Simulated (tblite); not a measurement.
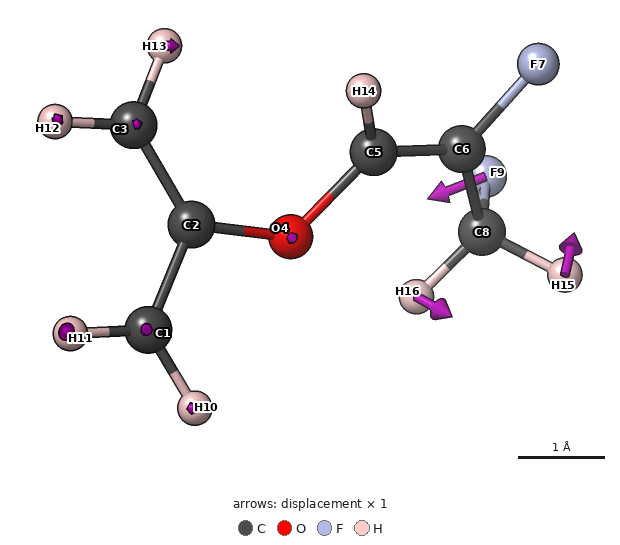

A relaxation of C$_{6}$H$_{7}$F$_{2}$O (multiplicity 2). The starting structure is drawn; purple arrows show the displacements, at their true length. The two geometries are superimposed by the best rigid fit.

Style: ball-and-stick. Shown at a tilt.

Method: GFN2-xTB geometry optimisation, gas phase (tblite). 

What happened in the run?

Answer. Over 79 geometry steps the energy falls by 0.185 eV. F9 moves most after the best rigid fit: 0.75 Å. By element the largest moves are F 0.75 Å, H 0.62 Å, C 0.13 Å, O 0.11 Å. Some distances before and after: C1–C2 1.432 → 1.379 Å, O4–C5 1.387 → 1.349 Å, C2–C3 1.359 → 1.376 Å, C1–H10 1.088 → 1.073 Å. Among the angles between lasting bonds that change: C3–C2–O4 125.2° → 121.6°, H15–C8–H16 108.2° → 111.5°, O4–C5–H14 114.9° → 118.1°. Among other motions, groups turn about C6–C8 by about 35°. The run took 0.39 s on 1 thread of Arm Neoverse V2, with other jobs on the host.
